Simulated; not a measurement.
# Single-point calculation, with input and output: FeIr₂

- system: FeIr₂ (Fm-3m, 3 atoms in the cell)
- method: DFT PBE, scalar-relativistic, plane waves, PAW, spin-polarised

The structure was made by swapping elements on the sites of another compound; it need not be a known phase. It belongs to a series of runs on one base structure; here: fluorite type (Fm-3m, No. 225). Figures and captions count atoms from 1; the log counts them from 0 in places.

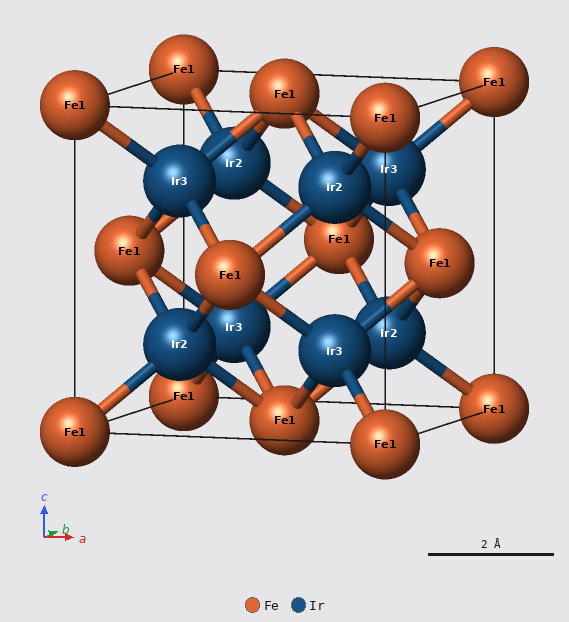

Figure 1. The structure as given in the input (ball-and-stick view of the cell 4 times as large as that of the calculation, set on its symmetry axes, seen slightly off an axis; atoms are numbered from 1 in the order of the input).

## Summary

| quantity | value |
| --- | --- |
| outcome | converged |
| space group (tolerance 0.01 Å) | Fm-3m (225) |
| electrons treated | 50 |
| free energy | −28348.3194 eV |
| Fermi energy | 25.873 eV |
| gap on the k-point mesh | none (metallic) |
| net moment of the cell | 1.72 μB |
| integrated absolute moment | 1.76 μB |
| pressure | 84.23 GPa |
| largest force (length of the vector) | under 0.001 eV/Å |
| hardware | 1 thread of Arm Neoverse V1, 112 GiB of memory available, shared host |
| wall time | 4.6 s |
| peak memory | 0.3 GiB |

## Remarks

Spin–orbit coupling is left out, which matters for Ir. The cell is under a pressure of 84 GPa at this level, so it is not at its equilibrium volume.

## The input
```yaml
crystal:
  lattice:
    - [0.0, 2.6428712124, 2.6428712124]
    - [2.6428712124, 0.0, 2.6428712124]
    - [2.6428712124, 2.6428712124, 0.0]
  atoms:
    - { symbol: Fe, position: [0.0, 0.0, 0.0], spin: 4.0 }
    - { symbol: Ir, position: [0.25, 0.25, 0.25] }
    - { symbol: Ir, position: [0.75, 0.75, 0.75] }
basis:
  ecutwfc: 420
kpoints:
  mp_grid: { grid: [6, 6, 6] }
hamiltonian:
  xc: pbe
scf:
  occupations: { method: gaussian, width: 0.1 }
  lower_state_search: "off"
output:
  forces: true
  stress: true
  eigenvalues: true
  populations: true
magnetization:
  spin_polarized: true
```

Command:
```bash
dft run input.yaml --threads 1 --pin off --max-ram 2560MiB --backend cpu --events-out ev --progress --plain --runs-dir out
```

## Output
```
Engine: dft, aarch64-unknown-linux-gnu
Pseudopotentials: kind: paw
Pseudopotential: Fe, paw, valence charge 16, recommended cutoff 420 eV (normal), Fe.paw
Pseudopotential: Ir, paw, valence charge 17, recommended cutoff 420 eV (normal), Ir.paw
Functional definition: PBE
  parameter kappa = 0.804
  parameter beta = 0.06672455060314922
  exchange = pbe_x(kappa = kappa, mu = beta*pi^2/3)
  correlation = pbe_c(beta = beta)
Crystal: 3 atoms, lattice volume = 36.920 Å³
Basis set: ecut = 420 eV, 725 PW (Γ), exchange–correlation on 50×50×50 points (8 copies of the dense FFT grid, shifted against one another)
Bands: 33, of which v1, the nominal top of the filled ones, is band 25 counted from 1 (24 counted from 0)
Symmetry: 48 space group operations
Space group: Fm-3m (ITA 225), of the structure as read, at distance tolerance 3.3e-5 Å
Magnetic group: BNS 225.116 (UNI 1618), of the structure as read, at distance tolerance 3.3e-5 Å
k-points: 16 of 216
Non-local potential: Fe, projectors of the file, l = 0: 3, l = 1: 2, l = 2: 3, l = 3: 1
Non-local potential: Ir, projectors of the file, l = 0: 3, l = 1: 2, l = 2: 2, l = 3: 1
PAW form: soft (Blöchl's): semilocal exchange-correlation on the pseudo side does not see the compensation charge
PAW one-centre angular grid: Fe, 590 points (default); XC on 64 Gauss nodes
PAW one-centre angular grid: Ir, 590 points (default); XC on 64 Gauss nodes
Initial density: superposition of atomic densities (chi_scale 0.1, normalization cell)
Starting moments: Σ|m| = 4 μB on 1 of 3 sites
Initial wavefunctions: pseudopotential atomic-orbital guess
Functional: x = pbe(κ = 0.804, μ = 0.2195149727645171), c = pbe(β = 0.06672455060314922)
SCF iter   1: F=—  HF=-28348.032167 eV  |F-HF|=—  |Δ(HF+E_count)|=         —  Δρ=1.09e-1 (↑8.17e-2 ↓1.09e-1)  dr2=2.13e0  dr2_m=2.74e0  M=2.412 μB ∫|m|=2.499 μB  β_m=0.30  ethr=3.10e-3  ⟨swp⟩=5.8  Hψ=3787  notcnv=0  defer=2
preconditioner: auto → Kerker (q_TF=auto, 2.870 Å⁻¹)  [metal: Δε(μ)=0.092 eV  Ē_g=10.145 eV  σ=0.100 eV  W_gap=0.48  n_scr=14 (ndim 8)  ℏωp=31.2 eV  f_vac=0.000  D(μ)=2.60/eV (n_scr^D=26)]
spin=Collinear: Kerker preconditioning applied to the charge; magnetization (m = ρ↑ − ρ↓) channel mixes plain (no charge-response kernel on spin).
SCF iter   2: F=—  HF=-28347.807427 eV  |F-HF|=—  |Δ(HF+E_count)|=   2.25e-1  Δρ=1.02e-1 (↑1.02e-1 ↓6.96e-2)  dr2=7.05e-1  dr2_m=2.29e0  M=2.491 μB ∫|m|=2.615 μB  β_m=0.30  ethr=3.10e-3  ⟨swp⟩=2.0  Hψ=1480  notcnv=0  defer=81
SCF iter   3: F=—  HF=-28347.962334 eV  |F-HF|=—  |Δ(HF+E_count)|=   1.55e-1  Δρ=7.35e-2 (↑6.92e-2 ↓7.35e-2)  dr2=4.91e-1  dr2_m=1.62e0  M=2.336 μB ∫|m|=2.457 μB  β_m=0.30  ethr=1.41e-3  ⟨swp⟩=2.1  Hψ=1201  notcnv=0  defer=84
SCF iter   4: F=—  HF=-28348.000715 eV  |F-HF|=—  |Δ(HF+E_count)|=   3.84e-2  Δρ=5.31e-2 (↑5.31e-2 ↓4.85e-2)  dr2=7.56e-2  dr2_m=8.62e-1  M=2.283 μB ∫|m|=2.409 μB  β_m=0.30  ethr=9.81e-4  ⟨swp⟩=2.2  Hψ=1696  notcnv=0  defer=81
Mixer restart at iter 4: flushing history
spin-set hold released at iteration 4 (the charge has settled, or the pull on large starting moments outlasts its swing): the magnetisation degrees of freedom join the quasi-Newton model from the next iteration; the mixer history was flushed
SCF iter   5: F=—  HF=-28348.092615 eV  |F-HF|=—  |Δ(HF+E_count)|=   9.19e-2  Δρ=4.73e-2 (↑3.94e-2 ↓4.73e-2)  dr2=5.71e-2  dr2_m=6.33e-1  M=2.196 μB ∫|m|=2.312 μB  β_m=0.65  ethr=1.51e-4  ⟨swp⟩=1.5  Hψ=1340  notcnv=0  defer=83
SCF iter   6: F=—  HF=-28348.482167 eV  |F-HF|=—  |Δ(HF+E_count)|=   3.90e-1  Δρ=5.80e-2 (↑5.80e-2 ↓2.69e-2)  dr2=2.27e0  dr2_m=9.85e-2  M=1.887 μB ∫|m|=1.986 μB  β_m=0.23  ethr=1.14e-4  ⟨swp⟩=2.8  Hψ=2035  notcnv=0  defer=83  recentre
SCF iter   7: F=—  HF=-28348.241392 eV  |F-HF|=—  |Δ(HF+E_count)|=   2.41e-1  Δρ=2.86e-2 (↑2.51e-2 ↓2.86e-2)  dr2=2.14e-2  dr2_m=2.41e-1  M=1.938 μB ∫|m|=2.037 μB  β_m=0.52  ethr=1.14e-4  ⟨swp⟩=2.3  Hψ=2199  notcnv=0  defer=79
SCF iter   8: F=—  HF=-28348.313685 eV  |F-HF|=—  |Δ(HF+E_count)|=   7.23e-2  Δρ=1.08e-2 (↑5.88e-3 ↓1.08e-2)  dr2=1.76e-2  dr2_m=2.18e-2  M=1.699 μB ∫|m|=1.729 μB  β_m=0.50  ethr=4.28e-5  ⟨swp⟩=2.4  Hψ=1971  notcnv=0  defer=73
SCF iter   9: F=—  HF=-28348.318901 eV  |F-HF|=—  |Δ(HF+E_count)|=   5.22e-3  Δρ=1.68e-3 (↑1.43e-3 ↓1.68e-3)  dr2=7.39e-4  dr2_m=4.87e-4  M=1.718 μB ∫|m|=1.759 μB  β_m=0.75  ethr=3.51e-5  ⟨swp⟩=1.1  Hψ=1152  notcnv=0  defer=76
SCF iter  10: F=—  HF=-28348.319360 eV  |F-HF|=—  |Δ(HF+E_count)|=   4.59e-4  Δρ=1.29e-3 (↑4.62e-4 ↓1.29e-3)  dr2=3.95e-4  dr2_m=2.26e-4  M=1.719 μB ∫|m|=1.755 μB  β_m=0.70  ethr=1.48e-6  ⟨swp⟩=2.0  Hψ=1371  notcnv=0  defer=76
SCF iter  11: F=—  HF=-28348.319384 eV  |F-HF|=—  |Δ(HF+E_count)|=   2.40e-5  Δρ=9.81e-5 (↑9.81e-5 ↓7.87e-5)  dr2=1.53e-5  dr2_m=1.60e-7  M=1.720 μB ∫|m|=1.757 μB  β_m=0.85  ethr=7.90e-7  ⟨swp⟩=1.5  Hψ=1057  notcnv=0  defer=76
SCF iter  12: F=—  HF=-28348.319410 eV  |F-HF|=—  |Δ(HF+E_count)|=   2.65e-5  Δρ=8.28e-5 (↑8.28e-5 ↓8.11e-5)  dr2=8.86e-7  dr2_m=2.10e-6  M=1.720 μB ∫|m|=1.757 μB  β_m=0.93  ethr=3.06e-8  ⟨swp⟩=2.1  Hψ=1200  notcnv=0  defer=76
SCF iter  13: F=—  HF=-28348.319411 eV  |F-HF|=—  |Δ(HF+E_count)|=   8.24e-7  Δρ=5.02e-5 (↑2.52e-5 ↓5.02e-5)  dr2=1.98e-6  dr2_m=7.34e-8  M=1.720 μB ∫|m|=1.757 μB  β_m=0.96  ethr=1.77e-9  ⟨swp⟩=2.0  Hψ=1384  notcnv=0  defer=76
iter 14 did not close the SCF: its close was put off for a magnetic moment that had not settled (scf_convergence_deferred on its scf_iter line)
SCF iter  14: F=-28348.319411 eV  HF=-28348.319411 eV  |F-HF|=6.91e-8  |Δ(HF+E_count)|=   1.11e-7  Δρ=1.61e-5 (↑4.35e-6 ↓1.61e-5)  dr2=7.58e-8  dr2_m=3.06e-8  M=1.720 μB ∫|m|=1.757 μB  β_m=0.88  ethr=2.00e-10  ⟨swp⟩=8.5  Hψ=4236  notcnv=0
SCF iter  15: F=-28348.319411 eV  HF=-28348.319411 eV  |F-HF|=9.95e-9  |Δ(HF+E_count)|=   1.09e-9  Δρ=3.29e-6 (↑2.51e-6 ↓3.29e-6)  dr2=1.07e-8  dr2_m=6.50e-11  M=1.720 μB ∫|m|=1.757 μB  ethr=1.52e-10  ⟨swp⟩=2.1  Hψ=3012  notcnv=0
SCF 1 converged in 15 iterations: F = -28348.319411 eV  dr2 = 1.07e-8
  greatest PAW one-centre occupation: 1.001 electrons in one spin orbital (limit 2), on the Fe atom at site 0 (counted from 0), in its partial waves of l = 1
```

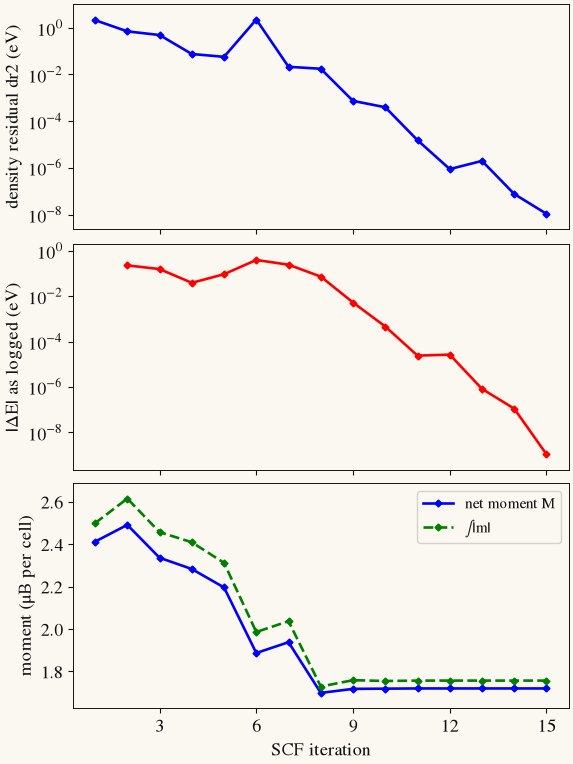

Figure 2. Convergence of the self-consistent field: density residual dr2, size of the energy change and magnetic moment against the SCF iteration. The residual falls unevenly and jumps up by a factor of two or more 2 times on the way down. The net moment goes from 2.4 to 1.7 μB per cell.

```
SCF converged after 15 iterations
Magnetization: 1.7199 μB (25.8599 up, 24.1401 down)
Absolute magnetization: 1.7584 μB (∫|ρ↑−ρ↓|, with the PAW one-centre terms)
Spin contamination: 0.0449 ħ² per cell (⟨S²⟩ above its minimum at these occupations)
Per-site moments (μB) at R_I (Å): [(1.4026193760342598, 0.9441273636584535), (0.12013183159704087, 0.9441273636584537), (0.1201318315970407, 0.9441273636584535)]
Free energy (F): -28348.319411 eV
Harris-Foulkes:  -28348.319411 eV  (|F-HF|=9.95e-9)
Internal energy: -28348.309644 eV  (E = F + TS)
E sigma→0 (E₀):  -28348.314527 eV
Entropy (-TS):   -0.009767 eV (-3.256 meV/atom)
Fermi energy:    25.872610 eV
--- Per-component energies (eV) ---
  E_band       = -286.998564
  E_kinetic    = 1621.582719
  E_local      = -4459.837159  (includes V_loc(G=0)·N_el)
  E_nonlocal   = 363.726266
  E_hartree    = 1856.545518
  E_xc         = -661.825366
  E_vxc        = -762.848352  (∫ρ·V_xc dr)
  E_paw        = -19813.643980  (= ΣΔE_a)
  E_vpaw       = -762.709122  (= ΣTr[D̂ρ^β])
  E_aug_tail   = 0.000914  (compensation charges beyond the density's cutoff)
  E_ewald      = -7254.858556
  E_smearing   = -0.009767  (= −TS)
  E_closure    = 0.000000  (closes the sum)
  Σ components = -28348.319411   (vs F -28348.319411, Δ=0.00e0)
--- Forces (eV/Å), atoms counted from 1 ---
  atom   1  Fe    -0.00000000     0.00000000     0.00000000
  atom   2  Ir     0.00000000     0.00000000    -0.00000000
  atom   3  Ir    -0.00000000     0.00000000     0.00000000
  max |Σ_I F_I| component: 1.85e-17 eV/Å
--- Stress (GPa, compression-positive) ---
       84.227024       0.000000       0.000000
       -0.000000      84.227024       0.000000
       -0.000000       0.000000      84.227024
  P = ⅓ Tr σ = 84.2270 GPa (842.270 kbar)
--- Band table (eV; the first three rows and the last of 32) ---
  k-point 0 ↑: bands = ["-67.0195", "-66.9134", "-62.8684", "-29.0194", "-29.0194", "-29.0194", "-24.1714", "-24.1714", "-24.1714", "-23.6847", "-23.6847", "-23.6847", "14.9954", "17.8753", "17.8753", "19.4885", "19.4885", "19.4885", "21.7994", "21.7994", "21.7994", "24.6367", "24.6367", "26.5934", "26.5934", "26.5934", "27.7775", "27.7775", "34.8037", "35.8249", "35.8249", "35.8249", "38.2163"]
  k-point 1 ↑: bands = ["-67.0114", "-66.9198", "-62.8700", "-29.0228", "-29.0228", "-29.0191", "-24.1382", "-24.1382", "-24.1283", "-23.7370", "-23.7164", "-23.7164", "15.6091", "18.2233", "18.2233", "19.3136", "19.7104", "19.7104", "21.7241", "21.7241", "22.0952", "24.5475", "24.5475", "25.5016", "25.9204", "25.9204", "27.3234", "27.3234", "32.7865", "35.4641", "36.4012", "36.4012", "38.3133"]
  k-point 2 ↑: bands = ["-66.9902", "-66.9377", "-62.8733", "-29.0297", "-29.0297", "-29.0171", "-24.0492", "-24.0492", "-24.0367", "-23.8482", "-23.8024", "-23.8024", "17.2415", "19.1744", "19.1744", "19.3717", "20.1854", "20.1854", "21.5789", "21.5789", "21.7475", "23.7680", "23.7680", "23.9475", "24.9965", "24.9965", "26.5139", "26.5139", "29.0335", "36.4883", "37.0422", "37.0422", "38.5582"]
  k-point 15 ↓: bands = ["-66.8904", "-66.8737", "-61.2148", "-27.4714", "-27.4454", "-27.3981", "-24.1746", "-24.0406", "-23.9119", "-23.6900", "-23.5617", "-23.5358", "18.5755", "18.6613", "18.7005", "20.3519", "20.5090", "21.2739", "21.6023", "22.5657", "23.6918", "23.7499", "24.8668", "25.0840", "25.9906", "26.8014", "27.0096", "27.9372", "27.9560", "29.6497", "29.7844", "37.9145", "39.8159"]
--- Löwdin populations: 3 sites ---
  site symbol       q [e]    m [muB]
     0     Fe     15.8220     1.3754
     1     Ir     16.8139     0.1777
     2     Ir     16.8139     0.1777
  spilling = 0.011003 (of n_electrons = 50.000000)
```

## File populations.tsv
```
# site	symbol	l	j	q_up	q_dn
# orbitals = lowdin
# n_electrons = 50.000000
# spilling = 0.011003
0	Fe	0_3S	-	0.986588	0.986900
0	Fe	0_4S	-	0.428730	0.424165
0	Fe	1_3P	-	2.998297	2.998109
0	Fe	2_3D	-	4.185071	2.814153
1	Ir	0_5S	-	0.990035	0.989847
1	Ir	0_6S	-	0.503350	0.509944
1	Ir	1_5P	-	2.994909	2.994472
1	Ir	2_5D	-	4.007539	3.823828
2	Ir	0_5S	-	0.990035	0.989847
2	Ir	0_6S	-	0.503350	0.509944
2	Ir	1_5P	-	2.994909	2.994472
2	Ir	2_5D	-	4.007539	3.823828
```

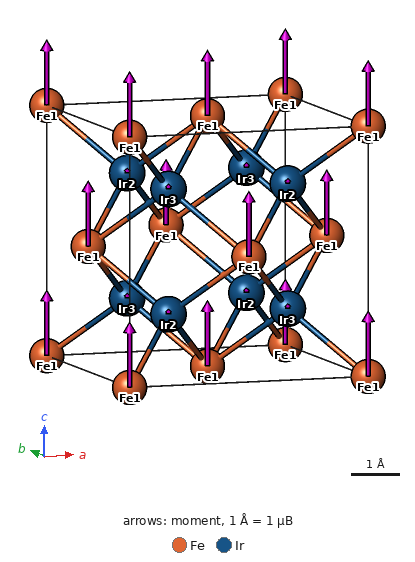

Figure 3. Magnetic moments of the sites as pink arrows (ball-and-stick view of the cell 4 times as large as that of the calculation, set on its symmetry axes, seen slightly off an axis; atoms are numbered from 1 in the order of the input); small moments hardly show. The run is collinear, so the axis drawn is arbitrary. Site moments: Fe1 (1.40 μB); Ir2, Ir3 (0.12 μB). They are counted near the atoms and needn't add up to the moment of the cell.

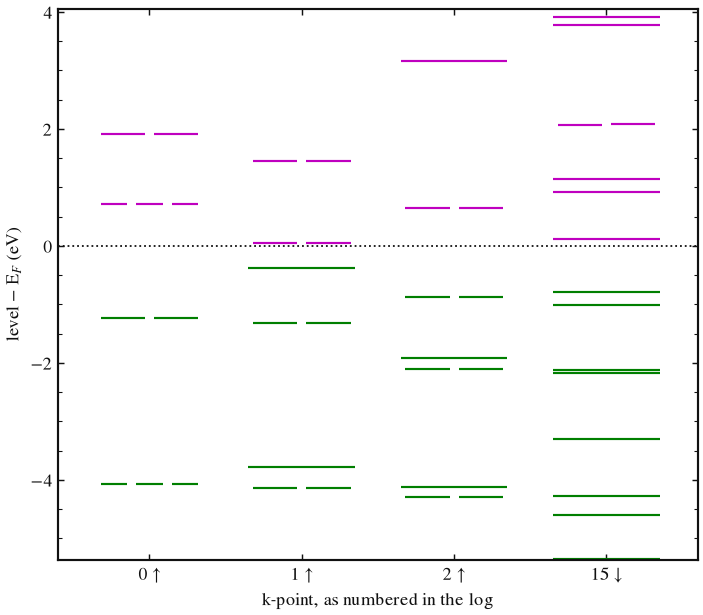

Figure 4. Kohn–Sham levels near the Fermi level (dotted) at the few k-points that the log prints; levels within 0.02 eV of each other stand side by side. The system is metallic on the full mesh.
